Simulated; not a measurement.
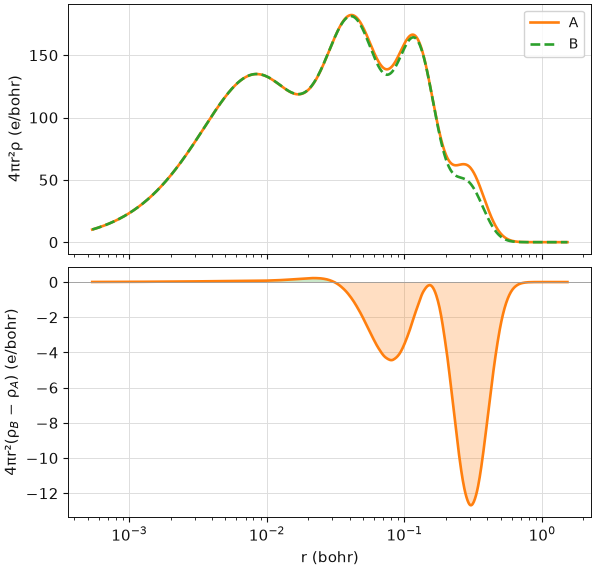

Two charge states of neptunium were computed: Np⁵³⁺ in [Kr] 4d4 (high spin); Np⁵⁶⁺ in [Kr] 4d1 (high spin). All numbers are computed, not measured: scalar-relativistic Kohn-Sham, LDA (Slater exchange, Perdew-Wang correlation), spin-polarised, spherical densities, finite nucleus (the in-house radial solver).

The plot shows both radial densities and the radial density of run B less that of run A; on the logarithmic r axis, areas aren't charges.

Q: Which run is A and which is B? Where does the charge move?

Answer: A is Np⁵³⁺ in [Kr] 4d4 (high spin); B is Np⁵⁶⁺ in [Kr] 4d1 (high spin). B holds hardly more charge than A anywhere and 3.0 electrons fewer where it is negative (most at r = 0.30 bohr), a net change of −3. The energy of B less that of A is 9693 eV.

Of two timed runs behind this, the shorter needed 0.16 s of wall time and the longer 2.8 s, on one thread (processor not recorded).
